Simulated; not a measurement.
# Density of states of amorphous Li₃PS₄

Amorphous Li₃PS₄. The cell has 120 atoms. It was melted and quenched with a machine-learned potential, then relaxed with the functional used here. Calculated with the PBEsol functional (a plane-wave cutoff of 420 eV and the Γ point alone). The curves show what each element contributes.

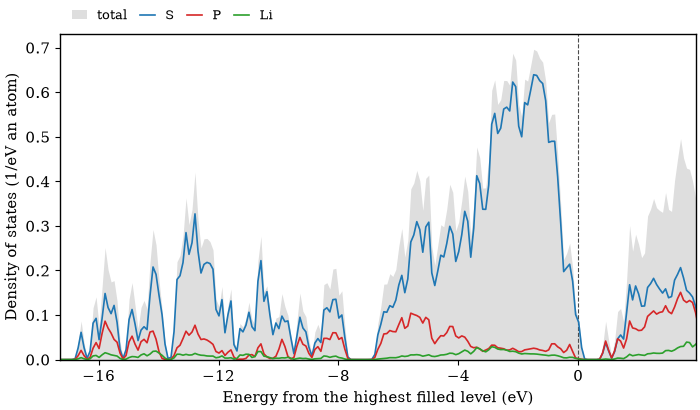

The gap between the highest filled and the lowest empty level is 0.9 eV. Only the Γ point was run; other k-points may narrow this a little. The uppermost 1.5 eV of filled states are almost all S p. In the first eV above the gap, S p has the largest share (about 45 %). Above the gap the curves fall short of the total, since atomic orbitals describe the empty states only in part. PBEsol as a rule gives too small a gap. This cell is one sample of the disorder; single levels at the edges of the gap, and with them its width, differ from sample to sample.

The run (SCF and DOS, PBEsol, Li3PS4, 120 atoms, k-mesh 1×1×1, cutoff 420 eV) took 46 s on 4 threads of Arm Neoverse V1, shared host.
